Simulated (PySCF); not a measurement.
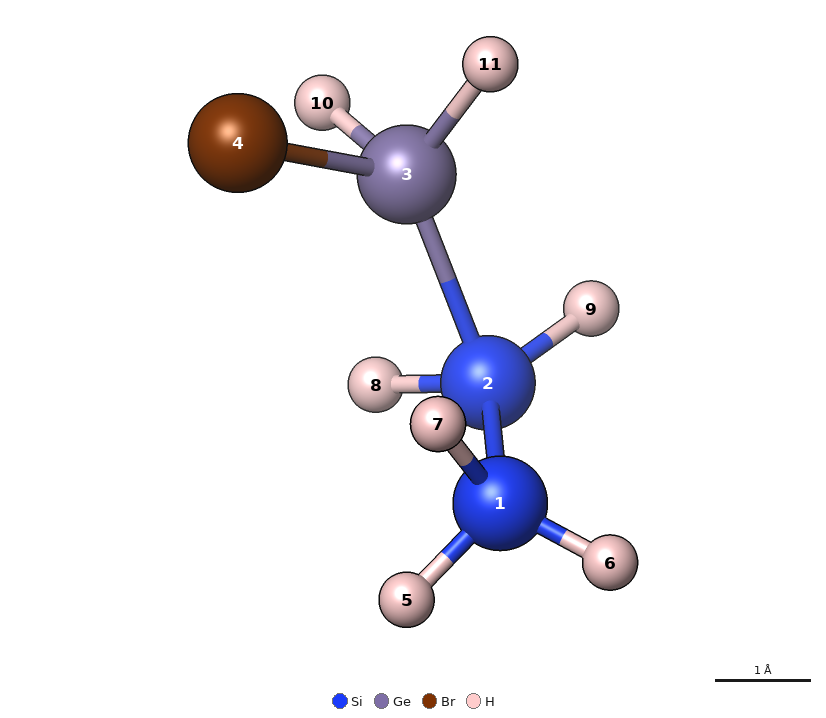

The view is orthographic, and the bar gives the scale. Geometry: a frame of a GFN2-xTB molecular-dynamics simulation, not a minimum.

Write Cartesian coordinates in Å in the frame of the picture: x to the right, y up, z towards the viewer, origin at the mean of the atomic positions.

```xyz
11
BrGeH7Si2
Si   0.61  -1.82   0.99
Si   0.48  -0.54  -0.97
Ge  -0.38   1.67  -0.55
Br  -2.17   2.00   0.89
H   -0.38  -2.84   1.24
H    1.78  -2.45   1.18
H   -0.05  -0.98   2.06
H   -0.71  -0.56  -1.90
H    1.58   0.25  -1.80
H   -1.27   2.43  -1.56
H    0.51   2.84   0.41
```

Run time: the PBE0/pcSseg-1 NMR shielding run behind this (11 atoms in its input) took 52 s of wall time on one thread (processor not recorded).
